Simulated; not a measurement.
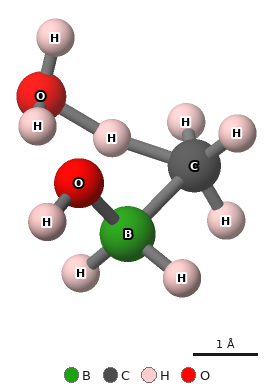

Starting structure of CH9BO2. Style: ball-and-stick. Shown at a tilt.

The reaction that was planned forms B1–O6, H5–O8, C2–H7 and breaks B1–C2, H5–O6, H7–O8 (atoms numbered from 1 in input order).

Level of theory: RKS PBE0-D4/def2-TZVP, partitioned rational-function steps on a Bofill-updated Hessian.

```xyz
13

B    -0.7423   -0.7111    0.1612
C     0.2613    0.3312    1.2014
H    -0.1509   -1.7743   -0.0051
H    -1.7357   -0.8032    0.8649
H     0.3117    0.2074   -1.5432
O    -1.0534   -0.0117   -1.1315
H     0.8052    0.1899   -0.0382
O     1.2978    0.3458   -1.2244
H    -0.3046    1.2569    1.3711
H     1.3375    0.5997    1.2755
H     0.1414   -0.3533    2.0511
H    -1.6553   -0.5622   -1.6417
H     1.4873    1.2849   -1.3410
```

Question: Predict the outcome.

Answer: The atom that moves furthest after the best rigid fit is H13 (0.036 Å). Largest moves by element: H 0.036 Å, O 0.019 Å, B 0.012 Å, C 0.006 Å. Some distances before and after: B1–H3 1.228 → 1.215 Å, B1–H4 1.221 → 1.208 Å, H7–O8 1.294 → 1.282 Å, C2–H11 1.098 → 1.089 Å. Bond angles that change, for instance: H5–O8–H13 106.1° → 108.1°.

Final geometry:

```xyz
13

B    -0.7425   -0.7131    0.1733
C     0.2587    0.3307    1.2068
H    -0.1486   -1.7584    0.0005
H    -1.7315   -0.8202    0.8584
H     0.2861    0.2194   -1.5390
O    -1.0575   -0.0180   -1.1293
H     0.8092    0.2050   -0.0401
O     1.2814    0.3553   -1.2226
H    -0.2887    1.2582    1.3705
H     1.3328    0.5767    1.2822
H     0.1280   -0.3446    2.0517
H    -1.6438   -0.5687   -1.6504
H     1.5163    1.2779   -1.3618
```

Run time: the run behind this (13 atoms in its input) took 8.6 s on 4 threads (processor not recorded). The program was a development build.
